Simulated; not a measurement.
**Run report: Sb, single-point calculation**

The run: single-point calculation of Sb (R-3m, 2 atoms in the cell). Method and program: DFT, PBE, all-electron PAW with datasets made for the crystal, scalar-relativistic, no spin polarisation.

It belongs to a series of runs on one base structure; here: volume scaled by 0.9, crystal datasets. Figures and captions count atoms from 1; the log counts them from 0 in places.

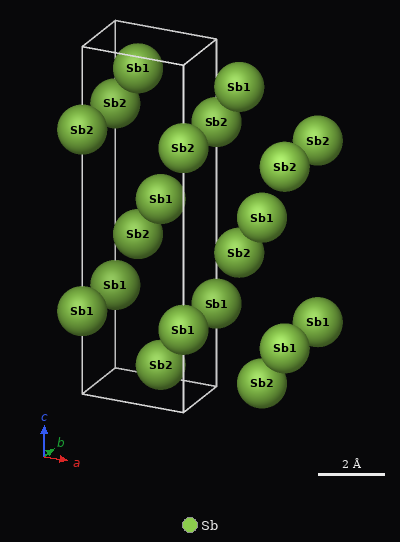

*The structure as given in the input (spheres-only view of the cell 3 times as large as that of the calculation, set on its symmetry axes, repeated 2 × 1 × 1, seen slightly off an axis; atoms are numbered from 1 in the order of the input).*

## Input file
```yaml
crystal:
  lattice:
    - [2.1406377064, -1.235897756, 3.6095880337]
    - [0.0, 2.471795512, 3.6095880337]
    - [-2.1406377064, -1.235897756, 3.6095880337]
  atoms:
    - { symbol: Sb, position: [0.2385938295, 0.2385938295, 0.2385938295] }
    - { symbol: Sb, position: [-0.2385938295, -0.2385938295, -0.2385938295] }
kpoints:
  mp_grid: { grid: [11, 11, 11] }
scf:
  occupations: { method: fermi_dirac, width: 0.1 }
hamiltonian:
  xc: pbe
  pseudopotentials: { kind: all_electron, datasets: crystal }
output:
  forces: true
  stress: true
  eigenvalues: true
```

Launched with:
```bash
dft run input.yaml --threads 1 --pin off --max-ram 2048MiB --backend cpu --events-out ev --progress --plain --runs-dir out
```

## Output
```
hamiltonian.pseudopotentials.datasets: crystal makes datasets for this crystal and solves the spheres of its atoms anew in each pass: cutoff 160.0 eV, the density's 640.0 eV; recipe 47361620cd75.33, for an error of 0.50 meV an atom under PBE, 1.0 meV for the cell; an energy difference from a run of another recipe may be off by several times the error for the cell, under r2SCAN by more, where some 0.1 meV an atom stays at smaller errors; Sb in spheres of 1.376 Å, 5 of its electrons in bands, 10 on its site; only band paths and densities of states list, in semicore columns, the levels of the semicore shells that are solved separately: 4d of Sb
Engine: dft, aarch64-unknown-linux-gnu
Pseudopotentials: kind: all_electron
Pseudopotential: Sb, paw, valence charge 15, recommended cutoff 160 eV (normal), crystal/all_electron/pbe/scalar/gaussian/Sb, Koelling and Harmon's equation, gaussian nucleus
Functional definition: PBE
  parameter kappa = 0.804
  parameter beta = 0.06672455060314922
  exchange = pbe_x(kappa = kappa, mu = beta*pi^2/3)
  correlation = pbe_c(beta = beta)
Crystal: 2 atoms, lattice volume = 57.297 Å³
Basis set: ecut = 160 eV, 271 PW (Γ), exchange–correlation on 40×40×40 points (8 copies of the dense FFT grid, shifted against one another)
Bands: 9, of which v1, the nominal top of the filled ones, is band 5 counted from 1 (4 counted from 0)
Symmetry: 12 space group operations
Space group: R-3m (ITA 166), of the structure as read, at distance tolerance 3.9e-5 Å
k-points: 146 of 1331
Non-local potential: Sb, projectors of the file, l = 0: 1, l = 1: 1
PAW form: soft (Blöchl's): semilocal exchange-correlation on the pseudo side does not see the compensation charge
PAW one-centre angular grid: Sb, 110 points (default); XC on its mesh's 1863 points in the sphere
Initial density: superposition of atomic densities (neutral atoms: chi_scale 0, normalization atom)
Initial wavefunctions: pseudopotential atomic-orbital guess
Functional: x = pbe(κ = 0.804, μ = 0.2195149727645171), c = pbe(β = 0.06672455060314922)
iter 1 solved again at ethr=1.42e-3 eV; its pass at ethr=1.00e-1 eV (dr2=1.42e-1 eV) is discarded
SCF iter   1: F=—  HF=-352736.308029 eV  |F-HF|=—  |Δ(HF+E_count)|=         —  Δρ=1.46e-2  dr2=9.56e-2  ethr=1.42e-3  ⟨swp⟩=5.8  Hψ=10127  notcnv=0
preconditioner: auto → none  [metal: Δε(μ)=0.073 eV  Ē_g=8.865 eV  σ=0.100 eV  W_gap=0.18  n_scr=8 (ndim 8)  ℏωp=15.5 eV  f_vac=0.000  D(μ)=0.36/eV (n_scr^D=0)  sad-step TF]
SCF iter   2: F=—  HF=-352736.309024 eV  |F-HF|=—  |Δ(HF+E_count)|=   9.95e-4  Δρ=9.06e-3  dr2=3.82e-2  ethr=9.56e-4  ⟨swp⟩=2.7  Hψ=2757  notcnv=0  defer=52
iter 3 solved again at ethr=5.73e-6 eV; its pass at ethr=3.82e-4 eV (dr2=5.73e-4 eV) is discarded
SCF iter   3: F=—  HF=-352736.308492 eV  |F-HF|=—  |Δ(HF+E_count)|=   5.32e-4  Δρ=9.91e-4  dr2=5.52e-4  ethr=5.73e-6  ⟨swp⟩=2.1  Hψ=6264  notcnv=0  defer=1
SCF iter   4: F=—  HF=-352736.308578 eV  |F-HF|=—  |Δ(HF+E_count)|=   8.63e-5  Δρ=3.50e-4  dr2=7.06e-5  ethr=5.52e-6  ⟨swp⟩=2.0  Hψ=2135  notcnv=0
SCF iter   5: F=—  HF=-352736.308610 eV  |F-HF|=—  |Δ(HF+E_count)|=   3.23e-5  Δρ=2.77e-4  dr2=7.31e-5  ethr=7.06e-7  ⟨swp⟩=3.0  Hψ=2922  notcnv=0
SCF iter   6: F=—  HF=-352736.308578 eV  |F-HF|=—  |Δ(HF+E_count)|=   3.17e-5  Δρ=1.21e-5  dr2=1.24e-7  ethr=7.06e-7  ⟨swp⟩=2.3  Hψ=2198  notcnv=0
SCF iter   7: F=-352736.308578 eV  HF=-352736.308578 eV  |F-HF|=1.80e-9  |Δ(HF+E_count)|=   5.06e-9  Δρ=3.08e-6  dr2=3.46e-9  ethr=1.24e-9  ⟨swp⟩=3.5  Hψ=3042  notcnv=0
SCF 1 converged in 7 iterations: F = -352736.308575 eV  dr2 = 3.46e-9
  Residual-converged pass: ⟨swp⟩=3.4  Hψ=2796  notcnv=0  max |occ|·‖R‖ = 5.2e-6 eV (tolerance 5.3e-6 eV)  dr2=3.33e-9  dr2_onsite=2.55e-9  max |Δocc| = 6.9e-9
  greatest PAW one-centre occupation: 0.709 electrons in one spin orbital (limit 2), on the Sb atom at site 1 (counted from 0), in its partial waves of l = 0
SCF converged after 7 iterations
Free energy (F): -352736.308575 eV
Harris-Foulkes:  -352736.308575 eV  (|F-HF|=1.80e-9)
Internal energy: -352736.294591 eV  (E = F + TS)
E sigma→0 (E₀):  -352736.301583 eV
Entropy (-TS):   -0.013984 eV (-6.992 meV/atom)
Past the cutoff: the bands carry plane waves up to 1.75 times it, of which those up to 1.5 times it add -0.000071 eV an atom, each by itself; the spheres take 0.000106 eV an atom off the energy for waves past 1.75 times it
By the cutoff:   a pressure is off by up to 0.005 GPa (1.2 times the spheres' own share and the shells' term, over an atom's volume, and 0.004 GPa: a bound that held against runs at twice the plane waves)
Past the cutoffs: a stress includes 0.0035 GPa for waves and charges beyond them, in addition to the slope of what the spheres take
In the spheres:  the bands' charges fall short by 1.6e-6 e at most (sound up to 1e-3), those of shells solved beside the bands by 6.5e-7 e (sound up to 5e-4)
Fermi energy:    13.542080 eV
--- Per-component energies (eV) ---
  E_band       = 80.525331
  E_kinetic    = 107.255597
  E_local      = -2252.759612  (includes V_loc(G=0)·N_el)
  E_nonlocal   = 15.726132
  E_hartree    = 1086.136629
  E_xc         = -169.356282
  E_vxc        = -175.061402  (∫ρ·V_xc dr)
  E_paw        = -356772.261186  (= ΣΔE_a)
  E_vpaw       = -8032.637031  (= ΣTr[D̂ρ^β])
  E_ewald      = -2996.763329
  E_smearing   = -0.013984  (= −TS)
  E_closure    = 8245.727459  (closes the sum)
  Σ components = -352736.308575   (vs F -352736.308575, Δ=0.00e0)
  The terms above E_closure are by the made datasets' own strengths, without shells solved beside the bands.
--- Forces (eV/Å), atoms counted from 1 ---
  atom   1  Sb    -0.00000000     0.00000000     0.00275863
  atom   2  Sb    -0.00000000    -0.00000000    -0.00275863
  max |Σ_I F_I| component: 1.39e-17 eV/Å
--- Stress (GPa, compression-positive) ---
        4.627907       0.000000      -0.000000
        0.000000       4.627907      -0.000000
        0.000000      -0.000000       4.580563
  P = ⅓ Tr σ = 4.6121 GPa (46.121 kbar)
  It holds what live shells' own plane waves past their cutoff add
--- Band table (eV; the first three rows and the last of 146) ---
  k-point 0: bands = ["0.6288", "9.1481", "11.5907", "11.7513", "11.7513", "16.2520", "16.6117", "16.6117", "18.5151"]
  k-point 1: bands = ["0.7239", "8.6285", "11.6204", "11.7491", "12.0373", "16.0681", "16.2848", "16.3302", "18.2295"]
  k-point 2: bands = ["1.0083", "7.5402", "11.6645", "11.7556", "12.5063", "15.4789", "15.5473", "15.6891", "18.2268"]
  k-point 145: bands = ["2.6981", "4.2219", "11.1535", "11.9880", "12.8290", "13.9286", "14.3667", "15.5668", "20.7302"]
  guard bands above this table: 0 of the run's 9 bands, where the rule asks 2: the bands that hold charge and the lowest empty level above them stay in the table. A level can be missing at the table's top as with no guard band: raise scf.n_extra_bands
```

## Results in brief

```json
{"quantity": "outcome", "value": "converged"}
{"quantity": "space group (tolerance 0.01 Å)", "value": "R-3m (166)"}
{"quantity": "electrons in bands (core shells apart)", "value": "10"}
{"quantity": "free energy", "value": "−352736.3086 eV"}
{"quantity": "Fermi energy", "value": "13.542 eV"}
{"quantity": "pressure", "value": "4.61 GPa"}
{"quantity": "largest force (length of the vector)", "value": "0.003 eV/Å"}
{"quantity": "hardware", "value": "1 thread of Arm Neoverse V1, 112 GiB of memory available, shared host"}
{"quantity": "wall time", "value": "8.7 s"}
{"quantity": "peak memory", "value": "0.38 GiB"}
```
